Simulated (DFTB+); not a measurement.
# C$_{3}$H$_{4}$S: geometry relaxation (part 2 of 2)

C$_{3}$H$_{4}$S; GFN1-xTB, R-SCC, dispersion built in (DFTB+ 25.1). The geometry comes from this level: PBE0-D4/def2-TZVP.

Geometry of the input (Å):
```
C  -0.3958  0.8989  -0.1930
C  -0.2222  -0.5273  0.2376
C  0.8928  -1.1961  0.1349
S  2.2273  -1.9839  0.0078
H  -1.1718  0.9801  -0.9591
H  -0.6974  1.5242  0.6519
H  0.5304  1.3020  -0.6019
H  -1.0711  -1.0552  0.6660
```

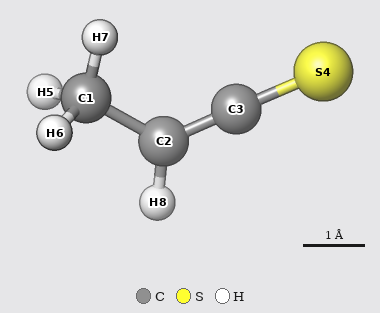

Figure 1. The geometry at step 5 of the log (ball-and-stick view, seen at a tilt; atoms are numbered from 1 in the order of the input).

## File detailed.out
```
Fermi distribution function

Geometry optimization step: 9

********************************************************************************
 iSCC Total electronic   Diff electronic      SCC error
    6   -0.12299895E+02   -0.98228981E-10    0.26881340E-05
********************************************************************************

 Total charge:     0.00000000

 Atomic gross charges (e)
 Atom           Charge
    1      -0.05358298
    2      -0.12873521
    3       0.13455207
    4      -0.11692918
    5       0.03496620
    6       0.03496849
    7       0.03380974
    8       0.06095087

Nr. of electrons (up):     22.00000000
Atom populations (up)
 Atom       Population
    1       4.05358298
    2       4.12873521
    3       3.86544793
    4       6.11692918
    5       0.96503380
    6       0.96503151
    7       0.96619026
    8       0.93904913

l-shell populations (up)
 Atom Sh.   l       Population
    1   1   0       1.00119152
    1   2   1       3.05239147
    2   1   0       1.03434102
    2   2   1       3.09439419
    3   1   0       1.12501898
    3   2   1       2.74042895
    4   1   0       1.91409274
    4   2   1       4.19320232
    4   3   2       0.00963413
    5   1   0       0.94916990
    5   2   0       0.01586390
    6   1   0       0.94916673
    6   2   0       0.01586478
    7   1   0       0.95312175
    7   2   0       0.01306851
    8   1   0       0.93033309
    8   2   0       0.00871604

Orbital populations (up)
 Atom Sh.   l   m       Population  Label
    1   1   0   0       1.00119152  s
    1   2   1  -1       0.97604248  p_y
    1   2   1   0       1.03470547  p_z
    1   2   1   1       1.04164352  p_x
    2   1   0   0       1.03434102  s
    2   2   1  -1       0.96734689  p_y
    2   2   1   0       1.15160893  p_z
    2   2   1   1       0.97543836  p_x
    3   1   0   0       1.12501898  s
    3   2   1  -1       0.84375750  p_y
    3   2   1   0       1.01363328  p_z
    3   2   1   1       0.88303816  p_x
    4   1   0   0       1.91409274  s
    4   2   1  -1       1.30353145  p_y
    4   2   1   0       1.67859748  p_z
    4   2   1   1       1.21107338  p_x
    4   3   2  -2      -0.00070578  d_xy
    4   3   2  -1       0.00611056  d_yz
    4   3   2   0       0.00237891  d_z2
    4   3   2   1       0.00298671  d_xz
    4   3   2   2      -0.00113628  d_x2-y2
    5   1   0   0       0.94916990  s
    5   2   0   0       0.01586390  s2
    6   1   0   0       0.94916673  s
    6   2   0   0       0.01586478  s2
    7   1   0   0       0.95312175  s
    7   2   0   0       0.01306851  s2
    8   1   0   0       0.93033309  s
    8   2   0   0       0.00871604  s2

Fermi level:                        -0.3458457498 H           -9.4109 eV
Band energy:                       -12.3785775519 H         -336.8382 eV
TS:                                  0.0000000000 H            0.0000 eV
Band free energy (E-TS):           -12.3785775519 H         -336.8382 eV
Extrapolated E(0K):                -12.3785775519 H         -336.8382 eV
Input / Output electrons (q):     22.0000000000     22.0000000000

Energy H0:                         -12.3037701713 H         -334.8026 eV
Energy SCC:                          0.0038752045 H            0.1054 eV
Total Electronic energy:           -12.2998949669 H         -334.6972 eV
Repulsive energy:                    0.1796334176 H            4.8881 eV
Halogen correction energy:           0.0000000000 H            0.0000 eV
Total energy:                      -12.1226742713 H         -329.8748 eV
Extrapolated to 0:                 -12.1226742713 H         -329.8748 eV
Total Mermin free energy:          -12.1226742713 H         -329.8748 eV
Force related energy:              -12.1226742713 H         -329.8748 eV

Non-constrained calculation

SCC converged

Full geometry written in geo_end.{xyz|gen}

Total Forces
    1      0.000260629648      0.000424447309     -0.000225120974
    2     -0.000088563047      0.000083128480     -0.000010201746
    3     -0.000293889894     -0.000364910129      0.000224132838
    4      0.000269734251      0.000200130731     -0.000153582602
    5     -0.000155810417     -0.000360915248     -0.000068526313
    6     -0.000042468271     -0.000222661598      0.000330632911
    7      0.000480654697      0.000428670818     -0.000287126885
    8     -0.000430286967     -0.000187890363      0.000189792770

Maximal derivative component:        0.480655E-03 au

Dipole moment:   -0.40316534    0.29697762    0.01843439 au
Dipole moment:   -1.02474416    0.75484188    0.04685556 Debye

Geometry converged
```

## Trajectory as extended XYZ (Å, eV, eV/Å), 10 frames, from step=0 to step=9
```
8
Properties=species:S:1:pos:R:3 step=0 energy=-329.86597
C    -0.3958    0.8989   -0.1930
C    -0.2222   -0.5273    0.2376
C     0.8928   -1.1961    0.1349
S     2.2273   -1.9839    0.0078
H    -1.1718    0.9801   -0.9591
H    -0.6974    1.5242    0.6519
H     0.5304    1.3020   -0.6019
H    -1.0711   -1.0552    0.6660
8
Properties=species:S:1:pos:R:3 step=1 energy=-329.86903
C    -0.3974    0.9023   -0.1937
C    -0.2223   -0.5314    0.2390
C     0.8933   -1.1949    0.1344
S     2.2290   -1.9850    0.0077
H    -1.1718    0.9796   -0.9589
H    -0.6974    1.5237    0.6520
H     0.5308    1.3014   -0.6018
H    -1.0720   -1.0530    0.6655
8
Properties=species:S:1:pos:R:3 step=2 energy=-329.87073
C    -0.3990    0.9052   -0.1941
C    -0.2233   -0.5345    0.2404
C     0.8970   -1.1948    0.1332
S     2.2307   -1.9862    0.0076
H    -1.1722    0.9789   -0.9590
H    -0.6976    1.5232    0.6527
H     0.5314    1.3004   -0.6017
H    -1.0748   -1.0496    0.6652
8
Properties=species:S:1:pos:R:3 step=3 energy=-329.87192
C    -0.3998    0.9059   -0.1942
C    -0.2224   -0.5362    0.2406
C     0.8988   -1.1937    0.1323
S     2.2333   -1.9877    0.0073
H    -1.1732    0.9782   -0.9595
H    -0.6980    1.5231    0.6539
H     0.5320    1.2993   -0.6015
H    -1.0787   -1.0462    0.6652
8
Properties=species:S:1:pos:R:3 step=4 energy=-329.87319
C    -0.4002    0.9050   -0.1937
C    -0.2210   -0.5371    0.2405
C     0.9024   -1.1927    0.1309
S     2.2367   -1.9894    0.0069
H    -1.1747    0.9770   -0.9602
H    -0.6988    1.5228    0.6558
H     0.5324    1.2975   -0.6010
H    -1.0848   -1.0405    0.6650
8
Properties=species:S:1:pos:R:3 step=5 energy=-329.87369
C    -0.3999    0.9033   -0.1933
C    -0.2201   -0.5367    0.2402
C     0.9038   -1.1925    0.1304
S     2.2379   -1.9896    0.0066
H    -1.1754    0.9762   -0.9602
H    -0.6992    1.5222    0.6566
H     0.5323    1.2965   -0.6006
H    -1.0874   -1.0367    0.6645
8
Properties=species:S:1:pos:R:3 step=6 energy=-329.87411
C    -0.3996    0.9014   -0.1927
C    -0.2192   -0.5363    0.2397
C     0.9045   -1.1925    0.1302
S     2.2385   -1.9893    0.0063
H    -1.1756    0.9752   -0.9597
H    -0.6996    1.5211    0.6569
H     0.5319    1.2955   -0.6001
H    -1.0890   -1.0325    0.6636
8
Properties=species:S:1:pos:R:3 step=7 energy=-329.87446
C    -0.3992    0.8999   -0.1923
C    -0.2185   -0.5360    0.2394
C     0.9045   -1.1929    0.1302
S     2.2388   -1.9884    0.0059
H    -1.1755    0.9739   -0.9586
H    -0.6997    1.5194    0.6568
H     0.5313    1.2945   -0.5996
H    -1.0898   -1.0279    0.6623
8
Properties=species:S:1:pos:R:3 step=8 energy=-329.87467
C    -0.3989    0.8995   -0.1923
C    -0.2181   -0.5359    0.2393
C     0.9040   -1.1935    0.1306
S     2.2388   -1.9874    0.0056
H    -1.1751    0.9727   -0.9574
H    -0.6998    1.5178    0.6566
H     0.5310    1.2940   -0.5994
H    -1.0900   -1.0245    0.6613
8
Properties=species:S:1:pos:R:3 step=9 energy=-329.87477
C    -0.3987    0.9000   -0.1925
C    -0.2180   -0.5360    0.2393
C     0.9034   -1.1941    0.1309
S     2.2389   -1.9868    0.0053
H    -1.1750    0.9718   -0.9568
H    -0.6998    1.5167    0.6565
H     0.5312    1.2941   -0.5994
H    -1.0901   -1.0231    0.6608
```

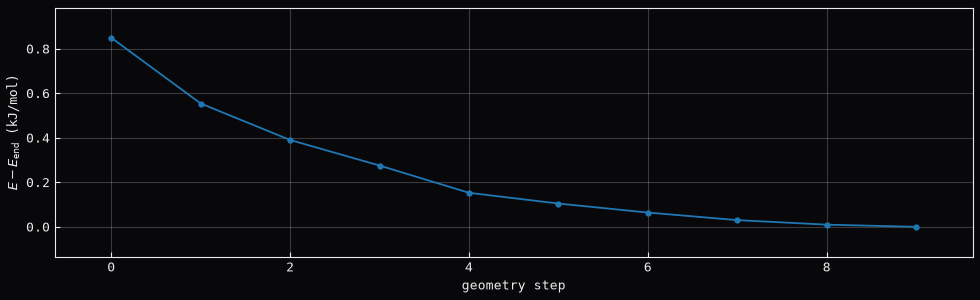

Figure 2. Progress of the relaxation, step by step (steps are counted from 0).

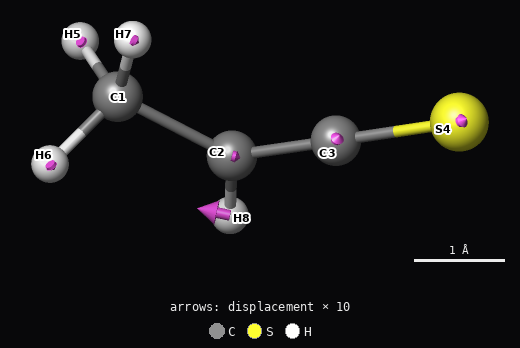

Figure 3. The starting structure with the displacements as pink arrows, magnified 10 times (ball-and-stick view, seen at a tilt). The two geometries are laid on each other by the best rigid fit. After 9 geometry steps the energy has fallen by 0.85 kJ/mol. H8 moves most after the best rigid fit: 0.038 Å. Largest moves by element: H 0.038 Å, S 0.012 Å, C 0.012 Å. Among the contacts that change: C1–C2 1.500 → 1.510 Å. Among the angles that change: C3–C2–H8 116.7° → 119.8°, C1–C2–H8 119.0° → 116.2°. (Atoms are counted from 1 in the order of the input.)

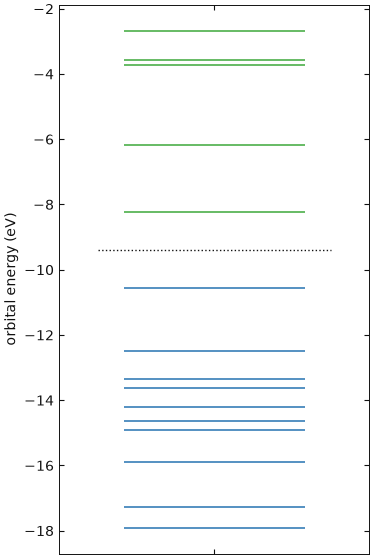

Figure 4. Orbital energies near the frontier; the dotted line parts filled from empty levels, and levels within 0.02 eV of each other stand side by side. Highest filled −10.58 eV, lowest empty −8.25 eV, 2.33 eV apart.

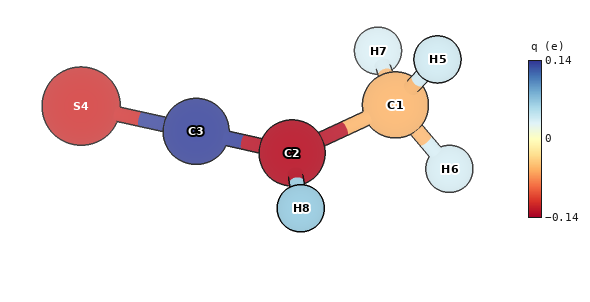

Figure 5. Mulliken charges, as the colour of each atom (ball-and-stick view, seen at an oblique angle; atoms are numbered from 1 in the order of the input). By element: C −0.13 to +0.13, S −0.12 and H +0.03 to +0.06 e.

## Key numbers

| quantity | value |
| --- | --- |
| outcome | converged |
| total energy | −12.122674 hartree |
| basis functions | 29 |
| largest force | 0.036 eV/Å |
| HOMO | −10.58 eV |
| LUMO | −8.25 eV |
| dipole moment | 1.27 D |
| peak memory | 0.071 GiB |

## Notes

Settings noted for this run: optimiser.

Timing: the DFTB+ run behind this (8 atoms in its input) took 0.08 s of wall time on one thread of Intel Xeon 6975P-C (Granite Rapids). The command was `dftb+ > dftb.out`. The host was shared with other jobs.
